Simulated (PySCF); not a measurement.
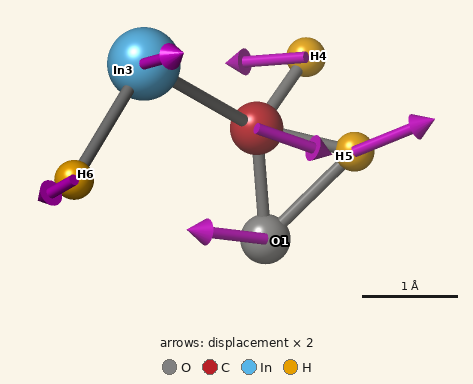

This is a relaxation of CH3InO. The starting structure is drawn; purple arrows show the displacements, 2 times their true length. The two geometries are superimposed by the best rigid fit.

The picture is a ball-and-stick view, seen from a free direction.

These are results of RKS PBE-D4/def2-SVP, density fitting in PySCF, not measurements. 

Q: What did the optimiser do to the structure, and how much energy did it gain?

A: The largest moves after the best rigid fit, 0.50 Å, are those of H atoms. By element the largest moves are H 0.50 Å, O 0.48 Å, C 0.48 Å, In 0.36 Å. Near-neighbour distances that change, for instance: H–O 1.336 → 2.071 Å, C–In 2.240 → 2.812 Å, H–In 1.723 → 1.847 Å, C–H 1.060 → 1.129 Å. Among the angles between lasting bonds that change: O–C–H 72.1° → 122.6°, H–C–H 71.6° → 114.5°, O–C–H 118.7° → 122.6°. After 19 geometry steps the energy has fallen by 127.0 kcal/mol. The run took 3.6 min on 2 threads of Intel Xeon @ 2.60GHz, with other jobs on the host.
